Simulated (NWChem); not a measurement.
**Property calculation, with input and output: CH$_{5}$Al**

System: CH$_{5}$Al.
Method: SOGGA11-X/def2svp, RKS (NWChem 7.3.0).

The geometry comes from this level: PBE0-D4/def2-TZVP.

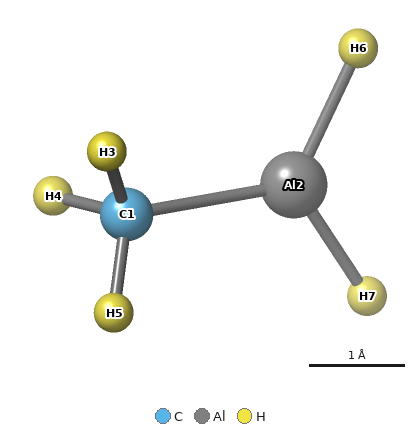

The structure as given in the input (ball-and-stick view, seen at a tilt; atoms are numbered from 1 in the order of the input). Sticks mark near contacts.

**The input**
```
start test
memory 2200 mb
geometry units angstrom noautosym nocenter noautoz
 C       -0.448500      -0.695600      -0.355500
 Al       0.562900       0.778300       0.424700
 H       -1.063100      -1.219600       0.380800
 H       -1.134400      -0.306400      -1.118200
 H        0.193400      -1.425500      -0.855600
 H        0.016000       1.549300       1.703400
 H        1.934800       1.251600      -0.225400
end
basis cartesian
 * library def2svp
end
dft
 xc sogga11-x
 grid medium
 convergence energy 1e-08
 maxiter 60
 noprint "final vectors analysis"
end
property
 quadrupole
 efieldgrad
end
task dft property
```

Machine: 1 thread of AMD EPYC (Zen 3), 192 GiB of memory available, shared host.

Launched with:
```bash
nwchem test.nw > test.out
```

**The program's output**
```
Northwest Computational Chemistry Package (NWChem) 7.3.0
             --------------------------------------------------------

           Job information
           ---------------

    nwchem branch   = 7.3.0
    use scalapack   = T
    input           = test.nw
    prefix          = test.
    data base       = ./test.db
    status          = startup
    nproc           =        1

           Memory information
           ------------------

    heap     =     72089596 doubles =      550.0 Mbytes
    stack    =     72089601 doubles =      550.0 Mbytes
    global   =    144179200 doubles =     1100.0 Mbytes (distinct from heap & stack)
    total    =    288358397 doubles =     2200.0 Mbytes
    verify   = yes
    hardfail = no

           Directory information
           ---------------------

  0 permanent = .
  0 scratch   = .

                                NWChem Input Module
                                -------------------

 Scaling coordinates for geometry "geometry" by  1.889725989
 (inverse scale =  0.529177249)

                             Geometry "geometry" -> ""
                             -------------------------

 Output coordinates in angstroms (scale by  1.889725989 to convert to a.u.)

  No.       Tag          Charge          X              Y              Z
 ---- ---------------- ---------- -------------- -------------- --------------
    1 C                    6.0000    -0.44850000    -0.69560000    -0.35550000
    2 Al                  13.0000     0.56290000     0.77830000     0.42470000
    3 H                    1.0000    -1.06310000    -1.21960000     0.38080000
    4 H                    1.0000    -1.13440000    -0.30640000    -1.11820000
    5 H                    1.0000     0.19340000    -1.42550000    -0.85560000
    6 H                    1.0000     0.01600000     1.54930000     1.70340000
    7 H                    1.0000     1.93480000     1.25160000    -0.22540000

      Atomic Mass
      -----------

      C                 12.000000
      Al                26.981540
      H                  1.007825

 Effective nuclear repulsion energy (a.u.)      50.6184553931

            Nuclear Dipole moment (a.u.)
            ----------------------------
        X                 Y               Z
 ---------------- ---------------- ----------------
     8.6424728362    10.9485054600     6.1852621332

            XYZ format geometry
            -------------------
     7
 geometry
 C                    -0.44850000    -0.69560000    -0.35550000
 Al                    0.56290000     0.77830000     0.42470000
 H                    -1.06310000    -1.21960000     0.38080000
 H                    -1.13440000    -0.30640000    -1.11820000
 H                     0.19340000    -1.42550000    -0.85560000
 H                     0.01600000     1.54930000     1.70340000
 H                     1.93480000     1.25160000    -0.22540000

 ==============================================================================
                                internuclear distances
 ------------------------------------------------------------------------------
       center one      |      center two      | atomic units |  angstroms
 ------------------------------------------------------------------------------
    2 Al               |   1 C                |     3.68570  |     1.95039
    3 H                |   1 C                |     2.06530  |     1.09291
    4 H                |   1 C                |     2.07323  |     1.09711
    5 H                |   1 C                |     2.06568  |     1.09311
    6 H                |   2 Al               |     3.00497  |     1.59016
    7 H                |   2 Al               |     3.00505  |     1.59021
 ------------------------------------------------------------------------------
                         number of included internuclear distances:          6
 ==============================================================================

 ==============================================================================
                                 internuclear angles
 ------------------------------------------------------------------------------
        center 1       |       center 2       |       center 3       |  degrees
 ------------------------------------------------------------------------------
    2 Al               |   1 C                |   3 H                |   112.61
    2 Al               |   1 C                |   4 H                |   109.52
    2 Al               |   1 C                |   5 H                |   112.53
    3 H                |   1 C                |   4 H                |   106.67
    3 H                |   1 C                |   5 H                |   108.56
    4 H                |   1 C                |   5 H                |   106.62
    1 C                |   2 Al               |   6 H                |   120.65
    1 C                |   2 Al               |   7 H                |   120.58
    6 H                |   2 Al               |   7 H                |   118.76
 ------------------------------------------------------------------------------
                            number of included internuclear angles:          9
 ==============================================================================

 Summary of "ao basis" -> "" (cartesian)
 ------------------------------------------------------------------------------
       Tag                 Description            Shells   Functions and Types
 ---------------- ------------------------------  ------  ---------------------
 *                          def2svp                   on all atoms

                              NWChem Property Module
                              ----------------------

  itol2e modified to match energy
  convergence criterion.

                                 NWChem DFT Module
                                 -----------------

 Attempting to read a basis set from a  non-existing file:
 [file]
 ------------------------------------------------------------------------
 bas_tag_lib: failed opening basis file                   0
 ------------------------------------------------------------------------
 ------------------------------------------------------------------------
  current input line :
    26: task dft property
 ------------------------------------------------------------------------
 ------------------------------------------------------------------------
 There is an error in the specified basis set
 ------------------------------------------------------------------------

0:bas_tag_lib: failed opening basis file:Received an Error in Communication
  Errorcode: -1
```

**Outcome**

```csv
quantity,value
outcome,refused by the program
```

**Diagnosis**

Some settings of this run were drawn to be unusual or wrong (basis set to def2svp (from 3-21G)). The program refused the input: “bas_tag_lib: failed opening basis file”

Timing: the NWChem run behind this (7 atoms in its input) lasted 0.83 s of wall time on one thread of AMD EPYC 7R43 (Zen 3). The machine was shared with other jobs.
